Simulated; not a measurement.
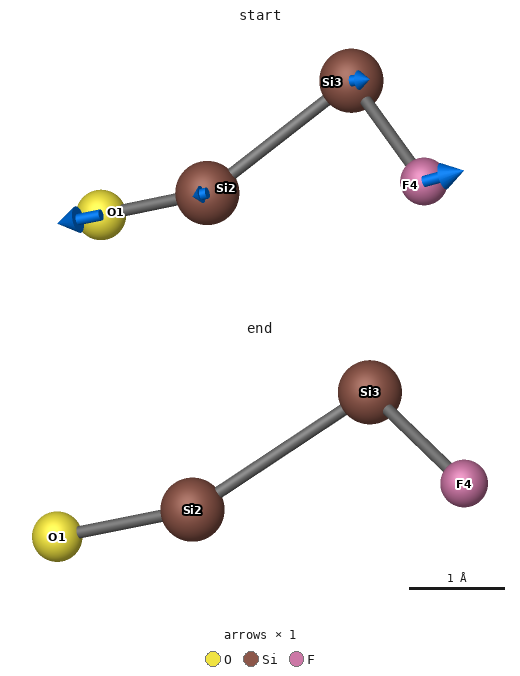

The structure of Si$_{2}$OF (charge −1) before (top) and after (bottom) a relaxation, at one scale. The blue arrows give the displacements, at their true length.

Style: ball-and-stick. Shown at a tilt.

All numbers below come from RKS PBE-D4/def2-SVPD.

Input
```yaml
crystal:
  periodic: [false, false, false]
  atoms:
    - {symbol: O, position_ang: [-1.767395, 0.776617, 0.520997]}
    - {symbol: Si, position_ang: [-0.697537, 0.208400, 0.214200]}
    - {symbol: Si, position_ang: [1.133810, 0.319824, -0.405430]}
    - {symbol: F, position_ang: [1.331122, -1.304841, -0.329767]}
basis:
  gaussian: {orbitals: def2-SVPD}
total_charge: -1
hamiltonian: {xc: pbe, dispersion: d4}
relax: {f_tol: 0.03, max_steps: 250}
```

Command:
```bash
dft run in.yaml --threads 2 --pin off --events-out ev --progress --plain --max-ram 4352MiB
```

> Describe what moved and what it gained.

Over 9 geometry steps the energy falls by 6.217 eV. The largest force component goes from 34 to 0.014 eV/Å. The largest move after the best rigid fit is that of O1, 0.52 Å. Largest moves by element: O 0.52 Å, F 0.47 Å, Si 0.22 Å. Near-neighbour distances that change, for instance: O1–Si2 1.250 → 1.591 Å, Si2–Si3 1.937 → 2.275 Å, Si3–F4 1.638 → 1.742 Å. Bond angles that change, for instance: Si2–Si3–F4 92.4° → 106.0°, O1–Si2–Si3 149.5° → 154.6°.

Timing: the run behind this (4 atoms in its input) took 16 s of wall time on 2 threads of Arm Neoverse V1. The host was shared, so the time is rough. The program was a development build.
